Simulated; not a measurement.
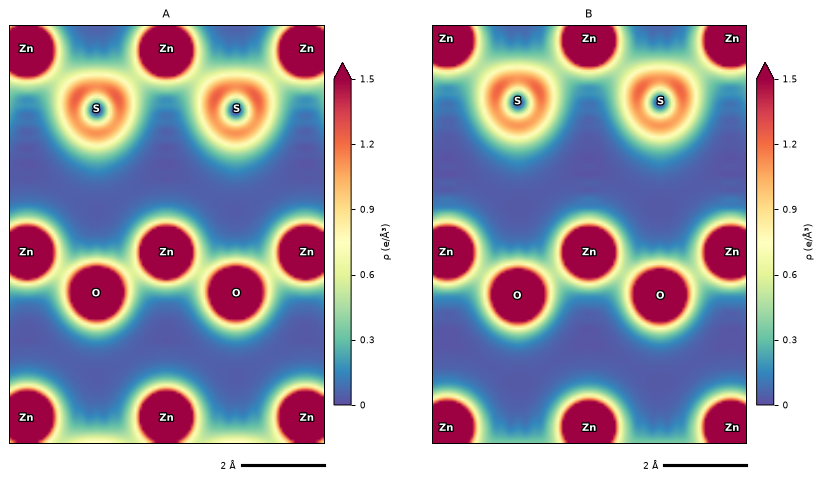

Zn$_{4}$SO$_{3}$. The valence charge density (pseudo) of two cells that differ in size and shape, on the (100) plane of each (indices in the axes of the calculation cell), at one length scale and on one colour scale: B has 14.4 Å³ an atom and A 13.1.

Space group P-4m2; a structure generated by program, which may or may not match a known phase.

Method: DFT PBE, scalar-relativistic, plane waves, PAW.

In a PAW calculation such maps are meaningful between the atoms, not at the nuclei.

The larger cell:

```
Zn S O
1.0
     3.48600    0.00000    0.00000
     0.00000    3.48600    0.00000
     0.00000    0.00000    9.48167
Zn S O
4 1 3
Direct
  0.50000 0.00000 0.66026
  0.00000 0.50000 0.88823
  0.50000 0.00000 0.11177
  0.00000 0.50000 0.33974
  0.50000 0.50000 0.50000
  0.00000 0.00000 0.77585
  0.50000 0.50000 0.00000
  0.00000 0.00000 0.22415
```

The smaller cell: a = 3.420 Å, b = 3.420 Å, c = 8.993 Å, α = 90.00°, β = 90.00°, γ = 90.00°.

**What changes from the larger cell to the smaller?**

From the larger cell to the smaller, the shortest Zn–S contact goes from 2.31 to 2.25 Å, and the density at its midpoint from 0.53 to 0.59 e/Å³; Zn–O goes from 2.04 to 1.98 Å, and the density at its midpoint from 0.52 to 0.59 e/Å³; the pressure goes from −3.0 to 7 GPa.

Run times: of two timed runs behind this (PBE fixed-volume relaxation; inputs of 8 atoms), the shorter took 16 s of wall time and the longer 17 s, on 4 threads of Intel Xeon 6975P-C (Granite Rapids). Launch command: `dft run input.yaml --threads 4 --pin off --max-ram 8192MiB --backend cpu --events-out ev --progress --plain --runs-dir out`. The hosts were shared with other jobs. The program was a development build.
